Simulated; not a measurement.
# C2H4ClI: rigid scan of one bond length

How does the energy of C2H4ClI change as one bond is stretched? Wanted for C2H4ClI: a rigid scan of one bond length. SMILES: CC(Cl)I.

Program: an electronic-structure code through its Python package. Level of theory: PBE0/def2-SVP. These are calculated values, not measurements.

### Step 1. Starting point

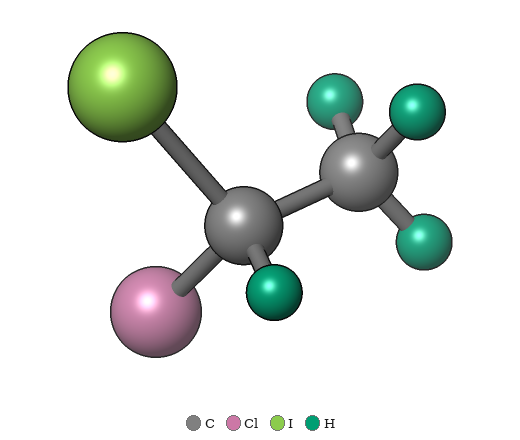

The structure that the script starts from, seen from a chosen angle (carbon grey, chlorine pink, iodine green, hydrogen teal).

Input file c2h4cli.xyz:

```xyz
8

C     0.29910    0.74050    0.08960
C    -0.23110   -0.65970    0.11740
Cl    1.08930   -1.75280   -0.29260
I    -1.69180   -0.99410   -1.29770
H     0.63240    1.05940   -0.92890
H    -0.56330    1.49110    0.32680
H     1.08150    0.95160    0.80770
H    -0.52390   -0.89310    1.12190
```

### Step 2. The script

The input, run_scan.py:

```python
"""Stretching a bond of C2H4ClI, the rest held rigid."""

import dft as az
import matplotlib.pyplot as plt
import numpy as np


def main() -> None:
    geometry = az.Crystal.molecule_from_extxyz("c2h4cli.xyz")

    symbols = [site.symbol for site in geometry.cartesian_sites]
    start = np.array([site.position_ang for site in geometry.cartesian_sites])
    axis = (start[4] - start[0]) / np.linalg.norm(start[4] - start[0])
    moving = [4]
    lengths, energies = [0.984, 1.029, 1.073, 1.118, 1.163, 1.208, 1.252, 1.319], []
    for length in lengths:
        xyz = start.copy()
        xyz[moving] += (length - np.linalg.norm(start[4] - start[0])) * axis
        point = az.Crystal.molecule()
        for symbol, place in zip(symbols, xyz):
            point = point.atom(symbol, place.tolist())
        base = (
            point.calculation()
            .basis(gaussian="def2-SVP")
            .functional("pbe0")
        )
        rep = base.run(threads=1).report
        energies.append(rep["free_energy_ev"])
        print(f"r = {length:6.3f} A  E = {energies[-1]:.5f} eV  <S^2> = {abs(rep['mean_field']['state']['spin_squared']):.3f}")

    # quartic fit about the minimum
    fit = np.polynomial.Polynomial.fit(lengths, np.array(energies) - min(energies), 4).convert()
    roots = [r.real for r in fit.deriv().roots() if abs(r.imag) < 1e-9 and fit.deriv(2)(r.real) > 0]
    r_e = min(roots, key=lambda r: abs(r - lengths[int(np.argmin(energies))]))
    print(f"minimum of the fit at {r_e:.4f} A, force constant {fit.deriv(2)(r_e):.2f} eV/A^2")
    plt.figure(figsize=(4.5, 3))
    plt.plot(lengths, np.array(energies) - min(energies), "o-")
    plt.xlabel("bond length (A)")
    plt.ylabel("E - E(min) (eV)")
    plt.tight_layout()
    plt.savefig("scan.png", dpi=100)


if __name__ == "__main__":
    main()
```

### Step 3. What the engine is handed

The engine receives this input (first run):

```yaml
crystal:
  periodic: [false, false, false]
  atoms:
    - { symbol: C, position_ang: [0.2991, 0.7405, 0.0896] }
    - { symbol: C, position_ang: [-0.2311, -0.6597, 0.1174] }
    - { symbol: Cl, position_ang: [1.0893, -1.7528, -0.2926] }
    - { symbol: I, position_ang: [-1.6918, -0.9941, -1.2977] }
    - { symbol: H, position_ang: [0.5924277223773968, 1.0211546974682024, -0.8067524909732334] }
    - { symbol: H, position_ang: [-0.5633, 1.4911, 0.3268] }
    - { symbol: H, position_ang: [1.0815, 0.9516, 0.8077] }
    - { symbol: H, position_ang: [-0.5239, -0.8931, 1.1219] }
basis:
  gaussian:
    orbitals: def2-SVP
hamiltonian:
  xc: pbe0
```

### Step 4. Launch

Run with:

```sh
$ python run_scan.py
```

Standard output:

```text
r =  0.984 A  E = -22750.26082 eV  <S^2> = 0.000
r =  1.029 A  E = -22750.44950 eV  <S^2> = 0.000
r =  1.073 A  E = -22750.53447 eV  <S^2> = 0.000
r =  1.118 A  E = -22750.54206 eV  <S^2> = 0.000
r =  1.163 A  E = -22750.48751 eV  <S^2> = 0.000
r =  1.208 A  E = -22750.38529 eV  <S^2> = 0.000
r =  1.252 A  E = -22750.25028 eV  <S^2> = 0.000
r =  1.319 A  E = -22749.99691 eV  <S^2> = 0.000
minimum of the fit at 1.0999 A, force constant 34.16 eV/A^2
```

Wall time 51 s (1 thread of Arm Neoverse N1, shared host); peak memory 0.3 GiB.

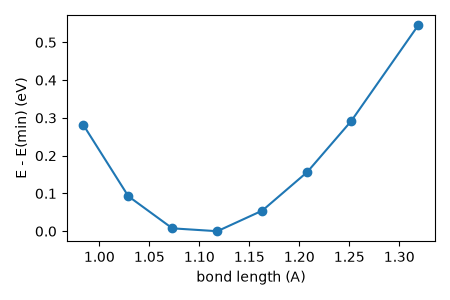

scan.png, as the script drew it.

### Step 5. Inputs of later runs

The engine's inputs for some of the other runs:

Run 2, against run 1:

```diff
@@ -8 +8 @@
-    - { symbol: H, position_ang: [0.5924277223773968, 1.0211546974682024, -0.8067524909732334] }
+    - { symbol: H, position_ang: [0.6058420999251436, 1.03398951594998, -0.8477442207433508] }
```

Run 6, against run 1:

```diff
@@ -8 +8 @@
-    - { symbol: H, position_ang: [0.5924277223773968, 1.0211546974682024, -0.8067524909732334] }
+    - { symbol: H, position_ang: [0.659201512837292, 1.085043571688606, -1.0108002124955955] }
```

Run 7, against run 1:

```diff
@@ -8 +8 @@
-    - { symbol: H, position_ang: [0.5924277223773968, 1.0211546974682024, -0.8067524909732334] }
+    - { symbol: H, position_ang: [0.6723177931062001, 1.0975931719818997, -1.050881014937488] }
```

### Step 6. The engine's runs

From the records of these 8 runs:

```
run  distance (Å)  energy from run 4 (eV)  SCF cycles  CPU time (s)
  1          0.98                  0.2812          17             6
  2          1.03                  0.0926          17             6
  3          1.07                  0.0076          17             6
  4          1.12                  0.0000          17             6
  5          1.16                  0.0545          17             6
  6          1.21                  0.1568          17             6
  7          1.25                  0.2918          17             6
  8          1.32                  0.5451          17             6
```

### Step 7. Outcome

```
                        quantity     value
bond length at the fit's minimum  1.0999 Å
                   runs compared         8
                 range of energy  0.545 eV
      lowest point, distance (Å)      1.12
```

What this shows: The curve has its lowest point inside the range, at 1.12. The ends stand 0.281 and 0.545 eV above it. The distance scanned is the script's pair 0, 4. Reading the output:
- The rest of the molecule is held rigid at a force-field or estimated start geometry, and the basis set is modest; single-reference methods fail as a bond breaks.
- def2 sets replace the cores of elements past krypton by effective core potentials.
- The orbitals are restricted, so S² is zero by construction.
